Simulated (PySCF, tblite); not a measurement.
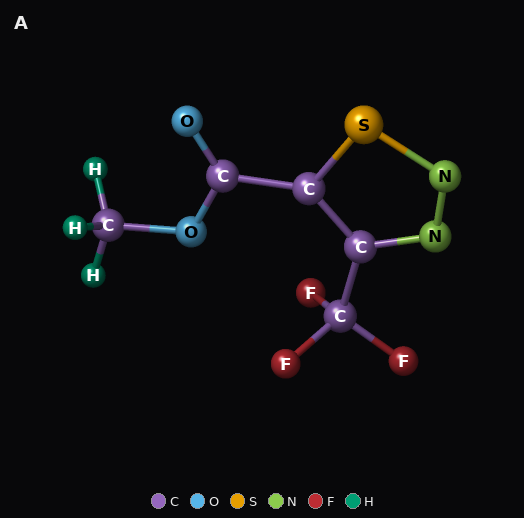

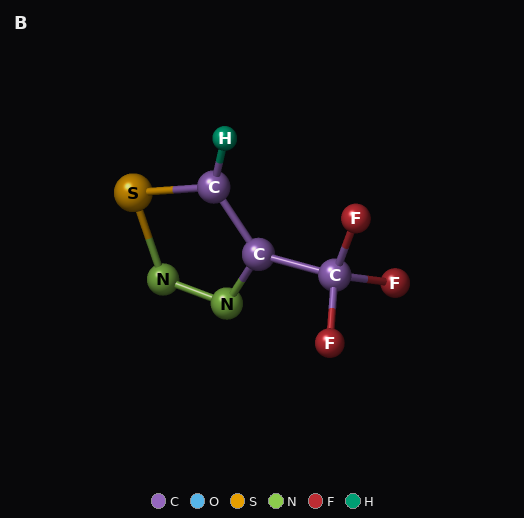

Two related species, optimised with GFN2-xTB; properties computed with PySCF 2.14.0. Both: charge 0, singlet.

Question. What are A and B?

Answer. A is C5H3F3N2O2S (COC(=O)c1snnc1C(F)(F)F), B is C3HF3N2S (FC(F)(F)c1csnn1).

Compare them. With PBE0/pcSseg-1: dipole moment (D), HOMO–LUMO gap (eV), HOMO energy (Kohn–Sham orbital) (eV), shielding of S (ppm), Hirshfeld charge of S (e), IAO charge of S (e). With GFN2-xTB: mean S–C length (Å), mean S–N length (Å).

```tsv
quantity	A	B
dipole moment (D)	3.32	3.87
HOMO–LUMO gap (eV)	5.17	5.97
HOMO energy (Kohn–Sham orbital) (eV)	−8.23	−8.21
shielding of S (ppm)	−87.9	−33.0
Hirshfeld charge of S (e)	0.25	0.21
IAO charge of S (e)	0.58	0.52
mean S–C length (Å)	1.713	1.700
mean S–N length (Å)	1.641	1.656
```

Each is one conformer, and GFN2-xTB frequency runs at these geometries show minima.

Time and hardware: of two of the runs behind this (PBE0/pcSseg-1 NMR shielding; inputs of 10 to 16 atoms), the shorter needed 23 s of wall time and the longer 2.9 min, on one thread (processor not recorded).
